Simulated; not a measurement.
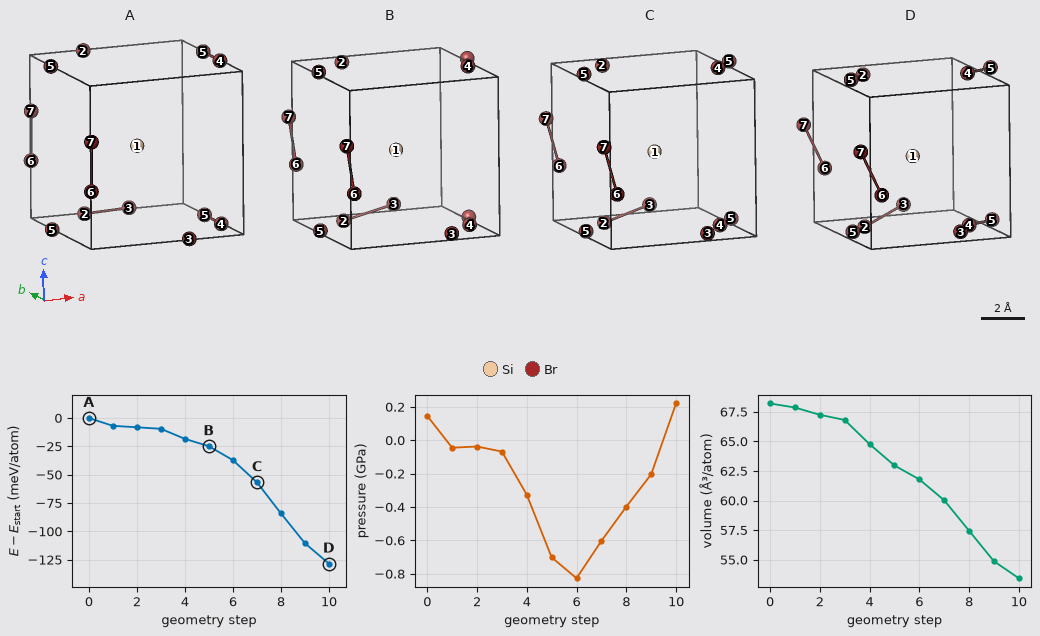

Frames of a relaxation of solid SiBr6 (a generated structure, set up in P1) (coarse preliminary run), marked on the history of the run. Style: ball-and-stick. Shown: the cell of the calculation, slightly off an axis.

Theory: DFT PBE, scalar-relativistic, plane waves, PAW. (plane-wave cutoff 420 eV; k-point mesh 4 × 4 × 4; occupations gaussian; smearing width 0.1 eV; no spin polarisation; cell and atoms relaxed; force threshold 0.015 eV/Å; at most 120 steps)

> What happens along the run?

The run was cut off at its time limit before the relaxation converged, so the last structure is only a point on the way. After 10 geometry steps the energy has fallen by 128 meV per atom. Largest force component: 1 eV/Å at the start, 0.33 eV/Å at the end. Pressure: 0.15 GPa at the start and 0.22 GPa at the end. The largest move relative to the cell is that of Br4, 0.99 Å roughly along [−3 1 1]. Largest moves by element: Br 0.99 Å, Si 0.09 Å. The drawn cell changes as follows: a 7.758 → 7.067 Å (−8.9 %), b 7.790 → 7.177 Å (−7.9 %), c 7.905 → 7.381 Å (−6.6 %), α 88.7° → 89.8°, β 89.0° → 89.7°, γ 90.8° → 92.1°; the volume changes by −21.6 %. Some distances before and after: Br3–Br4 3.803 → 2.575 Å, Br2–Br5 3.770 → 2.588 Å, Br2–Br3 2.275 → 2.638 Å, Br4–Br5 2.378 → 2.545 Å. New near contacts form: Br2–Br5 (3.77 → 2.59 Å), Br3–Br4 (3.80 → 2.57 Å). The space group stays P1 (No. 1). From step 0 to 5: Br atoms move most (0.43 Å), volume −7.7 %, energy −24.9 meV per atom. From step 5 to 7: Br4 moves most (0.31 Å), volume −4.7 %, energy −31.8 meV per atom. From step 7 to 10: Br atoms move most (0.51 Å), volume −11.0 %, energy −71.8 meV per atom.

The PBE cell relaxation behind this (7 atoms in its input) was stopped at its time limit after 5.1 min of wall time on one thread of Intel Xeon 6975P-C (Granite Rapids), with a peak memory of 0.81 GiB. Launch command: `dft run input.yaml --threads 1 --pin off --max-ram 2048MiB --backend cpu --events-out ev --progress --plain --runs-dir out`. The host was shared, and the program was a development build.
